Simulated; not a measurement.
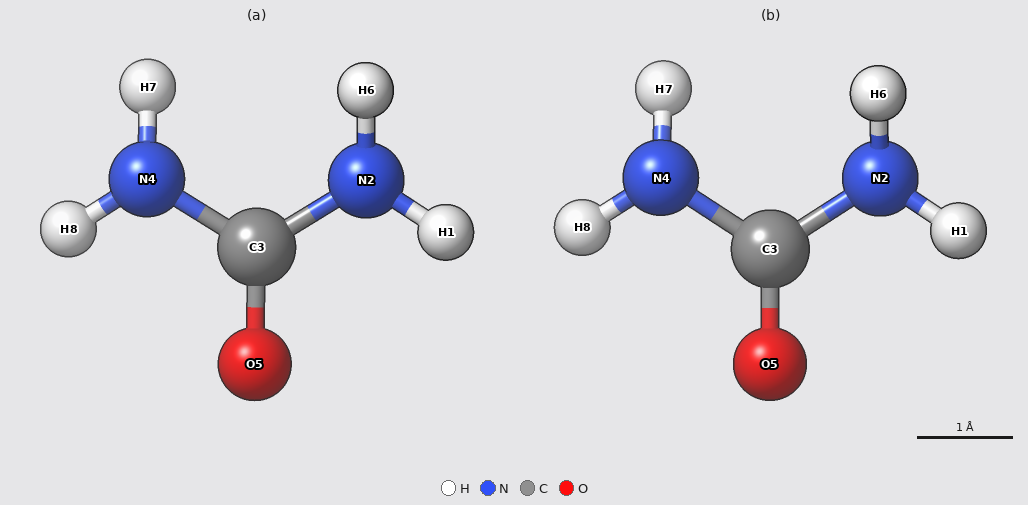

The structure of CH4N2O before (left) and after (right) a relaxation, at one scale.

The picture is a ball-and-stick view, seen face on.



Level of theory: RKS PBE0-D4/def2-TZVP.

The input:
```yaml
crystal:
  periodic: [false, false, false]
  atoms:
    - {symbol: H, position_ang: [1.203897, -1.053075, 0.325431]}
    - {symbol: N, position_ang: [1.015063, -0.170682, -0.130513]}
    - {symbol: C, position_ang: [-0.273231, 0.243023, -0.091070]}
    - {symbol: N, position_ang: [-0.522835, 1.505978, -0.530198]}
    - {symbol: O, position_ang: [-1.187496, -0.473886, 0.320852]}
    - {symbol: H, position_ang: [1.761696, 0.496531, -0.196465]}
    - {symbol: H, position_ang: [0.123831, 1.960439, -1.149848]}
    - {symbol: H, position_ang: [-1.495470, 1.731532, -0.644933]}
basis:
  gaussian: {orbitals: def2-TZVP}
hamiltonian: {xc: pbe0, dispersion: d4}
relax: {f_tol: 0.005, max_steps: 200}
```

Question: Describe what moved and what it gained.

Answer: The largest move after the best rigid fit is that of H6, 0.086 Å. By element the largest moves are H 0.086 Å, N 0.054 Å, C 0.020 Å, O 0.014 Å. Near-neighbour distances that change, for instance: N2–C3 1.354 → 1.376 Å, C3–O5 1.233 → 1.211 Å, C3–N4 1.360 → 1.376 Å, H1–N2 1.011 → 1.006 Å. Bond angles that change, for instance: H1–N2–H6 118.1° → 115.2°, N2–C3–N4 116.7° → 114.1°, N4–C3–O5 120.8° → 122.9°. After 7 geometry steps the energy has fallen by 3.61 kJ/mol. The largest force component goes from 1.8 to 0.0018 eV/Å. The run took of the order of 40 core-seconds on a shared host.
